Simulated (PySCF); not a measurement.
## Electronic structure of CH₈O₃Si₃ (SMILES O=C[SiH2]O[SiH2]O[SiH3]) in real space

```xyz
15

O    -4.5924   -0.0755   -0.1475
C    -3.5248    0.3567    0.1267
Si   -1.8343   -0.2632   -0.6162
O    -0.8212    0.9544   -0.5499
Si    0.6823    1.6173   -0.4904
O     1.7706    0.3978   -0.2988
Si    2.1770   -1.1154    0.0060
H    -3.4587    1.1634    0.8879
H    -1.3853   -1.3372    0.3621
H    -1.8617   -0.7349   -2.0543
H     0.8124    2.1578   -1.8472
H     0.9272    2.3824    0.7761
H     2.5878   -1.0005    1.4538
H     3.2715   -1.5409   -0.9623
H     1.1017   -2.0780   -0.0477
```

Geometry: GFN2-xTB, MD frame at 250 fs, 300 K.

These are results of PySCF 2.14.0, PBE0/pcSseg-1, SCF density, gas phase, non-relativistic, not measurements.

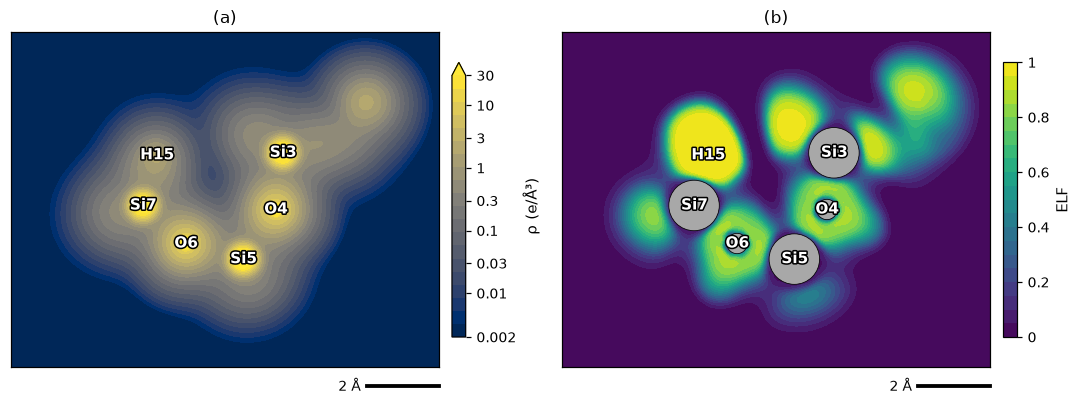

Figure 1. (a) total electron density; (b) electron localisation function on the plane of atoms O4, Si5 and O6. Grey discs cover the atomic cores in the ELF map.

Q: Interpret the plot.

A: The section cuts through Si, O and H sites. Si–O (1.59 Å): ρ at the midpoint is about 1.2 e/Å³; the ELF peaks at about 0.85 between the atoms (a polar covalent bond). Si–O (1.64 Å): the density is about 1.1 e/Å³ at the midpoint; the ELF peaks at about 0.85 between the atoms: a shared but strongly polarised pair. Si–H (1.44 Å): the density is about 0.85 e/Å³ at the midpoint; the ELF climbs to about 1 towards the hydrogen, as it does in any bond to H. The ELF also peaks beside O6, O4 and O1, away from the bonds: lone-pair regions.

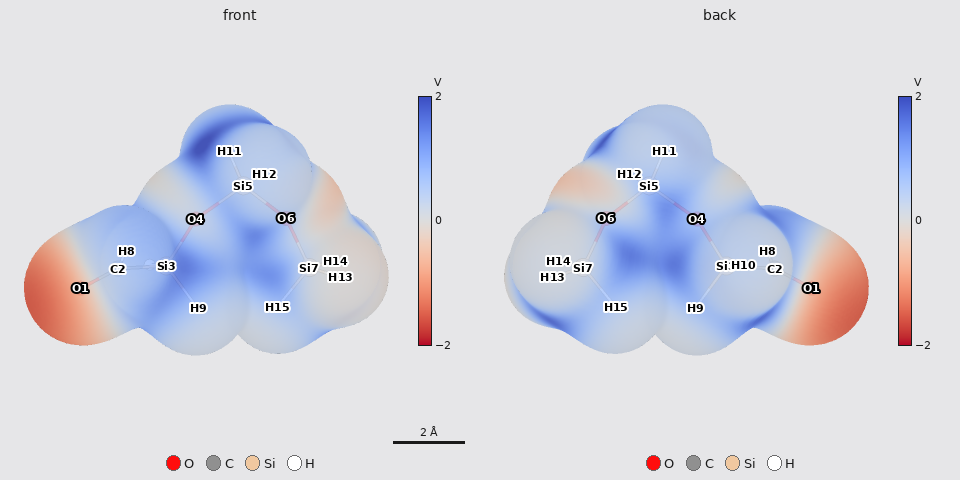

Figure 2. The molecular electrostatic potential painted on the density surface at 0.002 e/bohr³, seen from the front and from behind; red is negative and blue positive.

Q: Which sites attract a positive test charge, and which a negative one?

A: A positive charge is drawn to the negative regions and a negative charge to the positive ones. The most negative region (about −1.5 V) lies over O1, the most positive (about +1.8 V) over Si5. O1 is a likely acceptor of a hydrogen bond.

Q: How polar is the molecule by this calculation?

A: Its dipole moment is 2.28 D.

Time and hardware: the PBE0/pcSseg-1 NMR shielding run behind this (15 atoms in its input) needed 49 s of wall time on one thread of Arm Neoverse N1, with a peak memory of 0.81 GiB. The host was shared, so the time is rough.
